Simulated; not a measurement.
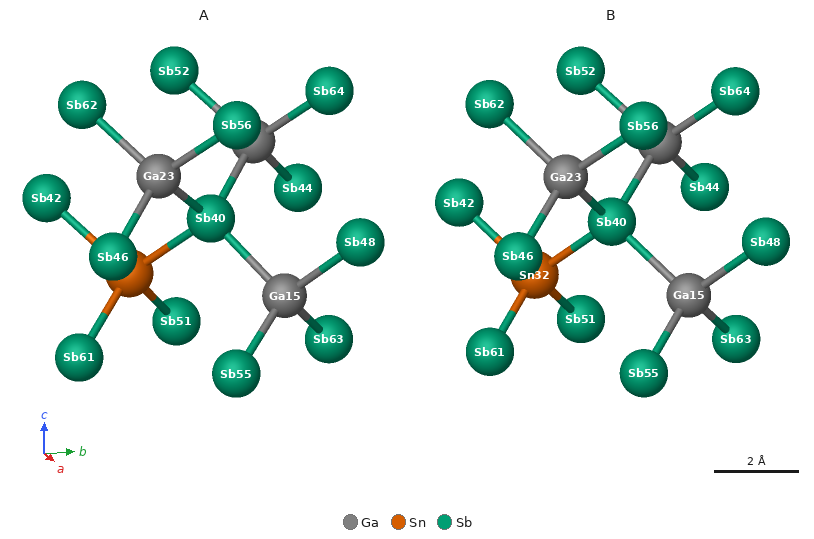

Two geometries of a defect cell of composition Ga31SnSb32 (cell charge +1), drawn at one scale. One is the start of a relaxation, the other its converged end. The picture is a ball-and-stick view of the atoms within 5.0 Å of the atom that moves most (axes of the cell of the calculation (origin shifted)), seen slightly off an axis.

All numbers below come from an electronic-structure code, DFT, PBEsol, PAW, plane waves. Settings: plane-wave cutoff 420 eV; k-point mesh 1 × 1 × 1; mesh shifted by (0.25, 0.25, 0.25); no spin polarisation; atoms relaxed in a fixed cell; force threshold 0.03 eV/Å; at most 80 steps.

Question: Which one is relaxed?

Answer: Structure A is the relaxed one. The energy falls by 0.927 eV per cell of the calculation in 4 geometry steps. The largest force component goes from 1.4 to 0.0042 eV/Å. A Sb atom moves most: 0.18 Å roughly along [1 1 1]. Largest moves by element: Sb 0.18 Å, Ga 0.08 Å, Sn 0.05 Å. The cell doesn't change. Some distances before and after: Sb–Sn 2.589 → 2.805 Å, Sb–Sn 2.635 → 2.805 Å, Sb–Sn 2.657 → 2.803 Å, Ga–Sb 2.677 → 2.651 Å. Bond angles that change, for instance: Sb–Ga–Sb 109.4° → 104.8°, Ga–Sb–Sn 110.5° → 105.9°, Ga–Sb–Ga 109.3° → 112.8°.

Limits of the set-up: the cell is charged, on a uniform background, and energies carry no finite-size correction.

Cost: the PBEsol relaxation behind this (64 atoms in its input) needed 11 s (wall time) on one NVIDIA GB300 GPU, with 8 threads of Arm Neoverse V2. Command: `dft run in.yaml --threads 8 --pin off --max-ram 118750MiB --runs-dir r --events-out ev --progress --plain --backend cuda --devices 0,`. The host was shared with other jobs. The program was a development build.
